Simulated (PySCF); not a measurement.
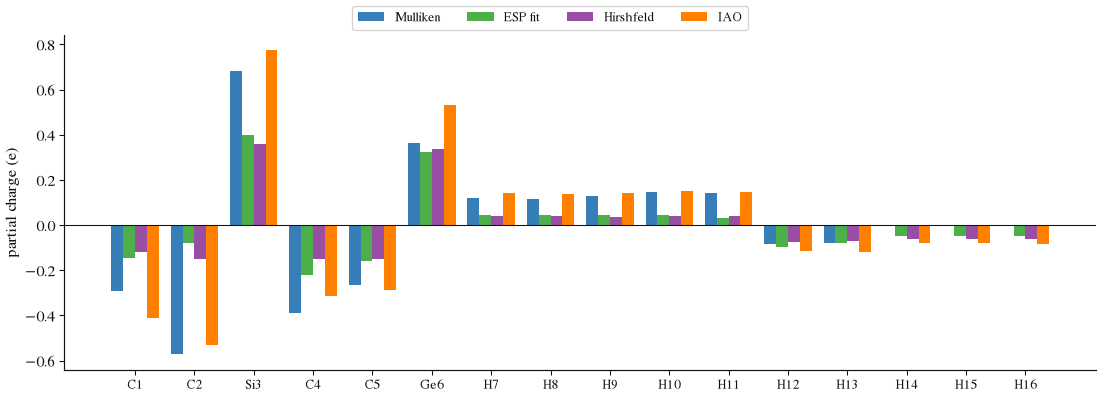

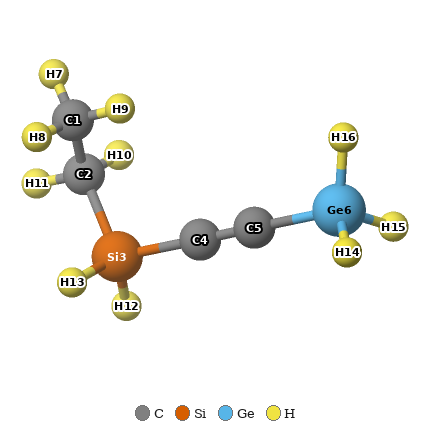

Atomic charges of C₄H₁₀GeSi, SMILES CC[SiH2]C#[C][GeH3], singlet by 4 schemes, PBE0/pcSseg-1, PySCF 2.14.0, at a GFN2-xTB geometry (no frequency check).

> On which atom do the schemes disagree most?

On C2: Mulliken −0.57, ESP fit −0.08, Hirshfeld −0.15, IAO −0.53 e.

> Which atom is the most negative in each scheme?

Mulliken: C2 (−0.57 e); ESP fit: C4 (−0.22 e); Hirshfeld: C2 (−0.15 e), C4 (−0.15 e) and C5 (−0.15 e); IAO: C2 (−0.53 e).

Known limits of this run: the tight-binding geometry is rougher than a DFT one and adds to the error; one conformer of a flexible molecule.

Time and hardware: the PBE0/pcSseg-1 NMR shielding run behind this (16 atoms in its input) took 46 s on one thread of Arm Neoverse V1, with a peak memory of 0.88 GiB. The host was shared with other jobs.
